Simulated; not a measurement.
## Run report: C₂H₉F₂NOSi₂, molecular dynamics (part 1 of 5)

The run: molecular dynamics of C₂H₉F₂NOSi₂. Method and program: RKS CAM-B3LYP/STO-3G.

It belongs to a series of runs on one base structure; here: dynamics from the start.

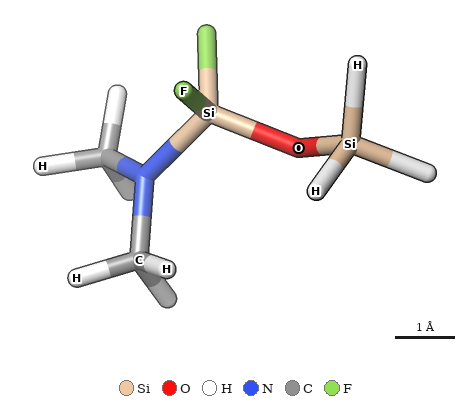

The input geometry (stick view, seen at a tilt).

Input file:
```yaml
crystal:
  periodic: [false, false, false]
  atoms:
    - { symbol: Si, position_ang: [0.087254, 0.485035, 0.155934] }
    - { symbol: O, position_ang: [0.027672, 0.025685, 1.744417] }
    - { symbol: Si, position_ang: [-1.291767, -0.815538, 2.366926] }
    - { symbol: H, position_ang: [-1.407407, -2.134529, 1.791989] }
    - { symbol: H, position_ang: [-1.064925, -0.944121, 3.782171] }
    - { symbol: H, position_ang: [-2.53767, -0.11811, 2.152612] }
    - { symbol: "N", position_ang: [1.585359, 0.100232, -0.58707] }
    - { symbol: C, position_ang: [2.228059, -1.22294, -0.478679] }
    - { symbol: H, position_ang: [1.496088, -1.970718, -0.136109] }
    - { symbol: H, position_ang: [2.620589, -1.556211, -1.456519] }
    - { symbol: H, position_ang: [3.074654, -1.225478, 0.23561] }
    - { symbol: C, position_ang: [2.471923, 1.168414, -1.088448] }
    - { symbol: H, position_ang: [2.805904, 0.969244, -2.122898] }
    - { symbol: H, position_ang: [1.913936, 2.11889, -1.07723] }
    - { symbol: H, position_ang: [3.377417, 1.292344, -0.464076] }
    - { symbol: F, position_ang: [-0.083105, 2.087974, 0.004805] }
    - { symbol: F, position_ang: [-1.165883, -0.240972, -0.572134] }
basis:
  gaussian: { orbitals: STO-3G }
hamiltonian:
  xc: cam_b3lyp
md:
  timestep: 1.0
  n_steps: 300
  ensemble: nvt_nose_hoover
  temperature: 1000.0
  initial_velocities: maxwell_boltzmann
  seed: 525999
  nose_hoover: { tau: 300.0, chain_length: 5 }
```

Launched with:
```bash
dft run input.yaml --threads 1 --pin off --max-ram 2048MiB --backend cpu --events-out ev --progress --plain --runs-dir out
```

Log:
```
Engine: dft, x86_64-unknown-linux-gnu
Functional definition: CAM-B3LYP
  parameter alpha = 0.19
  parameter beta = 0.46
  parameter omega = 0.33/bohr
  parameter ac = 0.81
  exchange = (1 - alpha - beta)*b88_x + beta*b88_x_sr(omega) + alpha*exact_x + beta*exact_x_lr(omega)
  correlation = (1 - ac)*vwn5_c + ac*lyp_c
832 factors; integrals over basis functions are off by at most 1.0e-5 eV
321 factors; integrals over basis functions are off by at most 5.4e-7 eV
mean field evaluation 1: about -26603.4170 eV, gradient 3.6e1 eV
mean field evaluation 2: about -26606.4879 eV, gradient 2.4e1 eV
mean field evaluation 4: about -26608.0866 eV, gradient 8.7e-1 eV
mean field evaluation 8: about -26608.0345 eV, gradient 2.5e-2 eV
mean field -26608.03445519 eV, -977.8272306546 hartree, gradient 4.5e-5 eV, S^2 0.000000; 0 other end points of the search recorded, 0 dependent functions left out
the calculation of the forces begins
reference -26608.03457208 eV, -977.8272349503 hartree; 41, 41 occupied and 16, 16 virtual orbitals, 832 factors
md step     0: t =     0.00 fs  T =  1000.0 K  F+E_penalty+E_count = -26608.03445519 eV  E_kin = 1.938900 eV  conserved = -26606.09555520 eV  (23 SCF iters)
these checks for a lower state are left out or cut short: starts, cluster_reference, orbital_swaps, neighbouring_geometries, increment
832 factors; integrals over basis functions are off by at most 9.4e-6 eV
321 factors; integrals over basis functions are off by at most 5.8e-7 eV
mean field evaluation 16: about -26607.8420 eV, gradient 2.6e-2 eV
mean field -26607.78470059 eV, -977.8180523425 hartree, gradient 1.5e-5 eV, S^2 0.000000; 0 other end points of the search recorded, 0 dependent functions left out
the calculation of the forces begins
reference -26607.78481757 eV, -977.8180566412 hartree; 41, 41 occupied and 16, 16 virtual orbitals, 832 factors
md step     1: t =     1.00 fs  T =   880.5 K  F+E_penalty+E_count = -26607.78470059 eV  E_kin = 1.707271 eV  conserved = -26606.07742981 eV  (26 SCF iters)
[... from here on the SCF iterations and repeated set-up lines of each step are left out, up to the last step ...]
md step     2: t =     2.00 fs  T =   670.9 K  F+E_penalty+E_count = -26607.34018318 eV  E_kin = 1.300748 eV  conserved = -26606.03944072 eV  (26 SCF iters)
md step     3: t =     3.00 fs  T =   602.8 K  F+E_penalty+E_count = -26607.21906821 eV  E_kin = 1.168801 eV  conserved = -26606.05028502 eV  (27 SCF iters)
md step     4: t =     4.00 fs  T =   640.6 K  F+E_penalty+E_count = -26607.31095482 eV  E_kin = 1.242005 eV  conserved = -26606.06899028 eV  (27 SCF iters)
md step     5: t =     5.00 fs  T =   644.3 K  F+E_penalty+E_count = -26607.31927065 eV  E_kin = 1.249202 eV  conserved = -26606.07014200 eV  (26 SCF iters)
md step     6: t =     6.00 fs  T =   581.5 K  F+E_penalty+E_count = -26607.19262745 eV  E_kin = 1.127399 eV  conserved = -26606.06534367 eV  (26 SCF iters)
md step     7: t =     7.00 fs  T =   502.6 K  F+E_penalty+E_count = -26607.02526493 eV  E_kin = 0.974397 eV  conserved = -26606.05102955 eV  (27 SCF iters)
md step     8: t =     8.00 fs  T =   506.0 K  F+E_penalty+E_count = -26607.03034674 eV  E_kin = 0.981065 eV  conserved = -26606.04949701 eV  (27 SCF iters)
md step     9: t =     9.00 fs  T =   596.7 K  F+E_penalty+E_count = -26607.22506829 eV  E_kin = 1.156931 eV  conserved = -26606.06842306 eV  (26 SCF iters)
md step    10: t =    10.00 fs  T =   653.3 K  F+E_penalty+E_count = -26607.34422433 eV  E_kin = 1.266729 eV  conserved = -26606.07787128 eV  (26 SCF iters)
md step    11: t =    11.00 fs  T =   619.1 K  F+E_penalty+E_count = -26607.26111557 eV  E_kin = 1.200374 eV  conserved = -26606.06122003 eV  (25 SCF iters)
md step    12: t =    12.00 fs  T =   601.9 K  F+E_penalty+E_count = -26607.21566944 eV  E_kin = 1.167062 eV  conserved = -26606.04919351 eV  (26 SCF iters)
md step    13: t =    13.00 fs  T =   661.2 K  F+E_penalty+E_count = -26607.35205415 eV  E_kin = 1.282035 eV  conserved = -26606.07072759 eV  (26 SCF iters)
md step    14: t =    14.00 fs  T =   679.8 K  F+E_penalty+E_count = -26607.39140863 eV  E_kin = 1.318068 eV  conserved = -26606.07418965 eV  (26 SCF iters)
md step    15: t =    15.00 fs  T =   606.3 K  F+E_penalty+E_count = -26607.23931496 eV  E_kin = 1.175634 eV  conserved = -26606.06467309 eV  (25 SCF iters)
md step    16: t =    16.00 fs  T =   502.8 K  F+E_penalty+E_count = -26607.02655487 eV  E_kin = 0.974961 eV  conserved = -26606.05271823 eV  (25 SCF iters)
md step    17: t =    17.00 fs  T =   469.8 K  F+E_penalty+E_count = -26606.95092223 eV  E_kin = 0.910850 eV  conserved = -26606.04132366 eV  (24 SCF iters)
md step    18: t =    18.00 fs  T =   569.6 K  F+E_penalty+E_count = -26607.15931527 eV  E_kin = 1.104413 eV  conserved = -26606.05630083 eV  (26 SCF iters)
md step    19: t =    19.00 fs  T =   694.1 K  F+E_penalty+E_count = -26607.42864556 eV  E_kin = 1.345825 eV  conserved = -26606.08441019 eV  (26 SCF iters)
md step    20: t =    20.00 fs  T =   658.3 K  F+E_penalty+E_count = -26607.36196176 eV  E_kin = 1.276417 eV  conserved = -26606.08734835 eV  (26 SCF iters)
md step    21: t =    21.00 fs  T =   469.2 K  F+E_penalty+E_count = -26606.95768680 eV  E_kin = 0.909731 eV  conserved = -26606.04994519 eV  (26 SCF iters)
md step    22: t =    22.00 fs  T =   378.9 K  F+E_penalty+E_count = -26606.76484248 eV  E_kin = 0.734691 eV  conserved = -26606.03229119 eV  (27 SCF iters)
md step    23: t =    23.00 fs  T =   495.5 K  F+E_penalty+E_count = -26607.02394026 eV  E_kin = 0.960635 eV  conserved = -26606.06561083 eV  (26 SCF iters)
md step    24: t =    24.00 fs  T =   621.3 K  F+E_penalty+E_count = -26607.28339590 eV  E_kin = 1.204574 eV  conserved = -26606.08135250 eV  (27 SCF iters)
md step    25: t =    25.00 fs  T =   612.7 K  F+E_penalty+E_count = -26607.26000796 eV  E_kin = 1.187952 eV  conserved = -26606.07484467 eV  (26 SCF iters)
md step    26: t =    26.00 fs  T =   510.8 K  F+E_penalty+E_count = -26607.04137240 eV  E_kin = 0.990316 eV  conserved = -26606.05408977 eV  (27 SCF iters)
md step    27: t =    27.00 fs  T =   464.8 K  F+E_penalty+E_count = -26606.93900021 eV  E_kin = 0.901178 eV  conserved = -26606.04107832 eV  (27 SCF iters)
md step    28: t =    28.00 fs  T =   553.5 K  F+E_penalty+E_count = -26607.12839668 eV  E_kin = 1.073184 eV  conserved = -26606.05871312 eV  (27 SCF iters)
md step    29: t =    29.00 fs  T =   664.3 K  F+E_penalty+E_count = -26607.36293571 eV  E_kin = 1.288033 eV  conserved = -26606.07870666 eV  (26 SCF iters)
md step    30: t =    30.00 fs  T =   660.3 K  F+E_penalty+E_count = -26607.35077100 eV  E_kin = 1.280238 eV  conserved = -26606.07467724 eV  (26 SCF iters)
md step    31: t =    31.00 fs  T =   582.9 K  F+E_penalty+E_count = -26607.17446736 eV  E_kin = 1.130195 eV  conserved = -26606.04874511 eV  (26 SCF iters)
md step    32: t =    32.00 fs  T =   578.1 K  F+E_penalty+E_count = -26607.17537959 eV  E_kin = 1.120823 eV  conserved = -26606.05934644 eV  (26 SCF iters)
md step    33: t =    33.00 fs  T =   602.0 K  F+E_penalty+E_count = -26607.23789241 eV  E_kin = 1.167297 eV  conserved = -26606.07571881 eV  (26 SCF iters)
md step    34: t =    34.00 fs  T =   550.7 K  F+E_penalty+E_count = -26607.12744999 eV  E_kin = 1.067726 eV  conserved = -26606.06518285 eV  (26 SCF iters)
md step    35: t =    35.00 fs  T =   471.4 K  F+E_penalty+E_count = -26606.96175240 eV  E_kin = 0.913992 eV  conserved = -26606.05352712 eV  (26 SCF iters)
md step    36: t =    36.00 fs  T =   457.9 K  F+E_penalty+E_count = -26606.92810787 eV  E_kin = 0.887805 eV  conserved = -26606.04636024 eV  (24 SCF iters)
md step    37: t =    37.00 fs  T =   557.7 K  F+E_penalty+E_count = -26607.12988561 eV  E_kin = 1.081419 eV  conserved = -26606.05485287 eV  (27 SCF iters)
md step    38: t =    38.00 fs  T =   699.4 K  F+E_penalty+E_count = -26607.42586668 eV  E_kin = 1.355990 eV  conserved = -26606.07668314 eV  (26 SCF iters)
md step    39: t =    39.00 fs  T =   733.0 K  F+E_penalty+E_count = -26607.49764262 eV  E_kin = 1.421253 eV  conserved = -26606.08368394 eV  (26 SCF iters)
md step    40: t =    40.00 fs  T =   621.3 K  F+E_penalty+E_count = -26607.25818013 eV  E_kin = 1.204653 eV  conserved = -26606.06129058 eV  (26 SCF iters)
md step    41: t =    41.00 fs  T =   537.2 K  F+E_penalty+E_count = -26607.06713690 eV  E_kin = 1.041611 eV  conserved = -26606.03370044 eV  (26 SCF iters)
md step    42: t =    42.00 fs  T =   637.1 K  F+E_penalty+E_count = -26607.28605575 eV  E_kin = 1.235314 eV  conserved = -26606.05934462 eV  (26 SCF iters)
md step    43: t =    43.00 fs  T =   779.0 K  F+E_penalty+E_count = -26607.58386087 eV  E_kin = 1.510324 eV  conserved = -26606.08266741 eV  (26 SCF iters)
md step    44: t =    44.00 fs  T =   780.3 K  F+E_penalty+E_count = -26607.58425894 eV  E_kin = 1.512917 eV  conserved = -26606.08106145 eV  (26 SCF iters)
md step    45: t =    45.00 fs  T =   640.1 K  F+E_penalty+E_count = -26607.29390047 eV  E_kin = 1.241026 eV  conserved = -26606.06313806 eV  (26 SCF iters)
md step    46: t =    46.00 fs  T =   502.6 K  F+E_penalty+E_count = -26607.00371969 eV  E_kin = 0.974543 eV  conserved = -26606.03988673 eV  (26 SCF iters)
md step    47: t =    47.00 fs  T =   519.2 K  F+E_penalty+E_count = -26607.04317910 eV  E_kin = 1.006681 eV  conserved = -26606.04761918 eV  (26 SCF iters)
md step    48: t =    48.00 fs  T =   638.6 K  F+E_penalty+E_count = -26607.30208561 eV  E_kin = 1.238200 eV  conserved = -26606.07548371 eV  (25 SCF iters)
md step    49: t =    49.00 fs  T =   671.2 K  F+E_penalty+E_count = -26607.37469513 eV  E_kin = 1.301461 eV  conserved = -26606.08538268 eV  (26 SCF iters)
md step    50: t =    50.00 fs  T =   560.1 K  F+E_penalty+E_count = -26607.13209502 eV  E_kin = 1.086014 eV  conserved = -26606.05875592 eV  (26 SCF iters)
md step    51: t =    51.00 fs  T =   472.7 K  F+E_penalty+E_count = -26606.94695305 eV  E_kin = 0.916434 eV  conserved = -26606.04364550 eV  (26 SCF iters)
md step    52: t =    52.00 fs  T =   499.9 K  F+E_penalty+E_count = -26607.02121530 eV  E_kin = 0.969346 eV  conserved = -26606.06543194 eV  (27 SCF iters)
md step    53: t =    53.00 fs  T =   525.7 K  F+E_penalty+E_count = -26607.07457271 eV  E_kin = 1.019204 eV  conserved = -26606.06940243 eV  (26 SCF iters)
md step    54: t =    54.00 fs  T =   495.3 K  F+E_penalty+E_count = -26607.00740239 eV  E_kin = 0.960265 eV  conserved = -26606.06165121 eV  (26 SCF iters)
md step    55: t =    55.00 fs  T =   462.5 K  F+E_penalty+E_count = -26606.93267836 eV  E_kin = 0.896745 eV  conserved = -26606.05090803 eV  (25 SCF iters)
md step    56: t =    56.00 fs  T =   507.2 K  F+E_penalty+E_count = -26607.01733440 eV  E_kin = 0.983499 eV  conserved = -26606.04928882 eV  (26 SCF iters)
md step    57: t =    57.00 fs  T =   625.5 K  F+E_penalty+E_count = -26607.26748053 eV  E_kin = 1.212800 eV  conserved = -26606.07070476 eV  (26 SCF iters)
md step    58: t =    58.00 fs  T =   678.1 K  F+E_penalty+E_count = -26607.38314702 eV  E_kin = 1.314796 eV  conserved = -26606.08504380 eV  (26 SCF iters)
md step    59: t =    59.00 fs  T =   574.2 K  F+E_penalty+E_count = -26607.16635188 eV  E_kin = 1.113231 eV  conserved = -26606.07046450 eV  (26 SCF iters)
md step    60: t =    60.00 fs  T =   435.5 K  F+E_penalty+E_count = -26606.86431293 eV  E_kin = 0.844309 eV  conserved = -26606.03788180 eV  (25 SCF iters)
md step    61: t =    61.00 fs  T =   460.8 K  F+E_penalty+E_count = -26606.92619907 eV  E_kin = 0.893540 eV  conserved = -26606.05102219 eV  (26 SCF iters)
md step    62: t =    62.00 fs  T =   576.3 K  F+E_penalty+E_count = -26607.18056125 eV  E_kin = 1.117331 eV  conserved = -26606.08216729 eV  (27 SCF iters)
md step    63: t =    63.00 fs  T =   572.1 K  F+E_penalty+E_count = -26607.16896991 eV  E_kin = 1.109197 eV  conserved = -26606.07935722 eV  (27 SCF iters)
md step    64: t =    64.00 fs  T =   435.1 K  F+E_penalty+E_count = -26606.88389909 eV  E_kin = 0.843629 eV  conserved = -26606.06043157 eV  (26 SCF iters)
md step    65: t =    65.00 fs  T =   310.3 K  F+E_penalty+E_count = -26606.61927202 eV  E_kin = 0.601727 eV  conserved = -26606.03814206 eV  (27 SCF iters)
md step    66: t =    66.00 fs  T =   353.1 K  F+E_penalty+E_count = -26606.70420420 eV  E_kin = 0.684710 eV  conserved = -26606.04049024 eV  (27 SCF iters)
md step    67: t =    67.00 fs  T =   540.1 K  F+E_penalty+E_count = -26607.09557941 eV  E_kin = 1.047170 eV  conserved = -26606.06995421 eV  (26 SCF iters)
md step    68: t =    68.00 fs  T =   671.2 K  F+E_penalty+E_count = -26607.36673215 eV  E_kin = 1.301472 eV  conserved = -26606.08756226 eV  (26 SCF iters)
md step    69: t =    69.00 fs  T =   629.5 K  F+E_penalty+E_count = -26607.26768839 eV  E_kin = 1.220625 eV  conserved = -26606.07018822 eV  (26 SCF iters)
md step    70: t =    70.00 fs  T =   539.4 K  F+E_penalty+E_count = -26607.06712324 eV  E_kin = 1.045860 eV  conserved = -26606.04513753 eV  (26 SCF iters)
md step    71: t =    71.00 fs  T =   551.2 K  F+E_penalty+E_count = -26607.10434403 eV  E_kin = 1.068676 eV  conserved = -26606.06025271 eV  (27 SCF iters)
md step    72: t =    72.00 fs  T =   600.5 K  F+E_penalty+E_count = -26607.20824836 eV  E_kin = 1.164284 eV  conserved = -26606.06931150 eV  (26 SCF iters)
md step    73: t =    73.00 fs  T =   600.6 K  F+E_penalty+E_count = -26607.20746930 eV  E_kin = 1.164494 eV  conserved = -26606.06912720 eV  (27 SCF iters)
md step    74: t =    74.00 fs  T =   544.2 K  F+E_penalty+E_count = -26607.09110130 eV  E_kin = 1.055216 eV  conserved = -26606.06281603 eV  (26 SCF iters)
md step    75: t =    75.00 fs  T =   486.7 K  F+E_penalty+E_count = -26606.96616807 eV  E_kin = 0.943698 eV  conserved = -26606.05011198 eV  (24 SCF iters)
md step    76: t =    76.00 fs  T =   501.0 K  F+E_penalty+E_count = -26606.99920242 eV  E_kin = 0.971470 eV  conserved = -26606.05606708 eV  (27 SCF iters)
md step    77: t =    77.00 fs  T =   544.8 K  F+E_penalty+E_count = -26607.10078378 eV  E_kin = 1.056220 eV  conserved = -26606.07364441 eV  (27 SCF iters)
md step    78: t =    78.00 fs  T =   507.9 K  F+E_penalty+E_count = -26607.02782258 eV  E_kin = 0.984684 eV  conserved = -26606.07297999 eV  (27 SCF iters)
md step    79: t =    79.00 fs  T =   417.2 K  F+E_penalty+E_count = -26606.82312760 eV  E_kin = 0.808894 eV  conserved = -26606.04475469 eV  (27 SCF iters)
md step    80: t =    80.00 fs  T =   447.4 K  F+E_penalty+E_count = -26606.88115462 eV  E_kin = 0.867401 eV  conserved = -26606.04492102 eV  (27 SCF iters)
md step    81: t =    81.00 fs  T =   591.4 K  F+E_penalty+E_count = -26607.19261916 eV  E_kin = 1.146662 eV  conserved = -26606.07791299 eV  (27 SCF iters)
md step    82: t =    82.00 fs  T =   644.4 K  F+E_penalty+E_count = -26607.29899256 eV  E_kin = 1.249431 eV  conserved = -26606.08246858 eV  (26 SCF iters)
md step    83: t =    83.00 fs  T =   548.5 K  F+E_penalty+E_count = -26607.09488416 eV  E_kin = 1.063437 eV  conserved = -26606.06528142 eV  (26 SCF iters)
md step    84: t =    84.00 fs  T =   429.0 K  F+E_penalty+E_count = -26606.84024858 eV  E_kin = 0.831870 eV  conserved = -26606.04298274 eV  (27 SCF iters)
md step    85: t =    85.00 fs  T =   445.7 K  F+E_penalty+E_count = -26606.87008820 eV  E_kin = 0.864120 eV  conserved = -26606.04127329 eV  (27 SCF iters)
md step    86: t =    86.00 fs  T =   599.4 K  F+E_penalty+E_count = -26607.19630855 eV  E_kin = 1.162224 eV  conserved = -26606.07023940 eV  (27 SCF iters)
md step    87: t =    87.00 fs  T =   694.1 K  F+E_penalty+E_count = -26607.39980521 eV  E_kin = 1.345736 eV  conserved = -26606.09128755 eV  (27 SCF iters)
md step    88: t =    88.00 fs  T =   589.1 K  F+E_penalty+E_count = -26607.17757102 eV  E_kin = 1.142225 eV  conserved = -26606.07362954 eV  (27 SCF iters)
md step    89: t =    89.00 fs  T =   413.8 K  F+E_penalty+E_count = -26606.80239121 eV  E_kin = 0.802356 eV  conserved = -26606.03916028 eV  (27 SCF iters)
md step    90: t =    90.00 fs  T =   373.0 K  F+E_penalty+E_count = -26606.73556968 eV  E_kin = 0.723153 eV  conserved = -26606.05221227 eV  (27 SCF iters)
md step    91: t =    91.00 fs  T =   417.5 K  F+E_penalty+E_count = -26606.83711845 eV  E_kin = 0.809446 eV  conserved = -26606.06815302 eV  (27 SCF iters)
md step    92: t =    92.00 fs  T =   424.4 K  F+E_penalty+E_count = -26606.84879611 eV  E_kin = 0.822949 eV  conserved = -26606.06706887 eV  (27 SCF iters)
md step    93: t =    93.00 fs  T =   381.1 K  F+E_penalty+E_count = -26606.75766261 eV  E_kin = 0.738954 eV  conserved = -26606.06065015 eV  (25 SCF iters)
md step    94: t =    94.00 fs  T =   341.9 K  F+E_penalty+E_count = -26606.67158588 eV  E_kin = 0.662988 eV  conserved = -26606.05119466 eV  (26 SCF iters)
md step    95: t =    95.00 fs  T =   371.4 K  F+E_penalty+E_count = -26606.73064272 eV  E_kin = 0.720121 eV  conserved = -26606.05377610 eV  (26 SCF iters)
```

The CAM-B3LYP/STO-3G dynamics run behind this (17 atoms in its input) needed 18 min of wall time on one thread of Intel Xeon 6975P-C (Granite Rapids), with a peak memory of 0.21 GiB. The host was shared with other jobs. The program was a development build.
